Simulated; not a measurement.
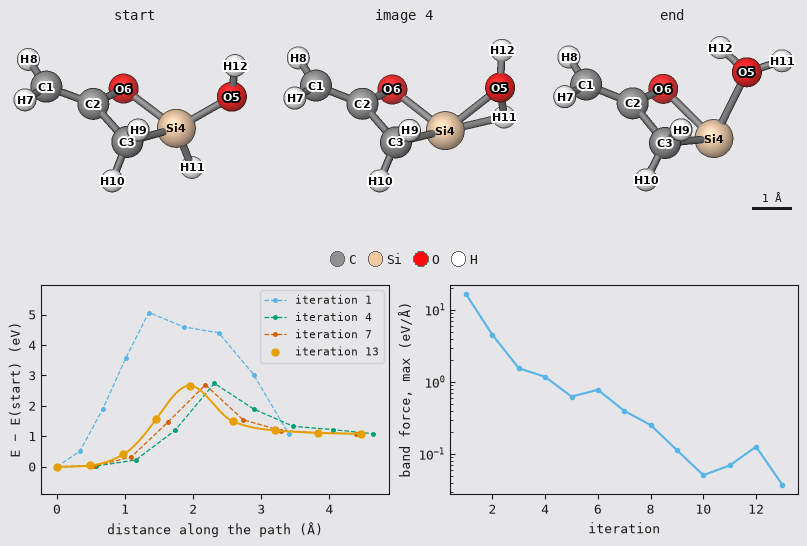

NEB run on C$_{3}$H$_{6}$O$_{2}$Si. Images are numbered from 0 (start) to 8 (end). The plot follows the band through its iterations. Style: ball-and-stick. Shown at a tilt.

All numbers below come from RKS PBE0-D4/6-31G. Settings: 7 movable images; climbing image; force threshold 0.05 eV/Å; iteration limit 60; starting path through a guess of the saddle point.

### How did the profile develop, and is the result final?

The result is final at these settings. The band converged in 13 iterations. The largest component of the band force went from 16 to 0.037 eV/Å. The climbing image converged on the top of the path. Its vibrational analysis gives one imaginary mode (1425i cm⁻¹), as a transition state must have. The first iteration put the highest image at 5.07 eV. The highest point, image 4, lies 2.67 eV above the start and 1.58 eV above the end; the end is at +1.08 eV relative to the start.

Cost: 3.9 min on 1 thread of Intel(R) Xeon(R) 6975P-C (Granite Rapids), on a shared host, peak memory 0.17 GiB.
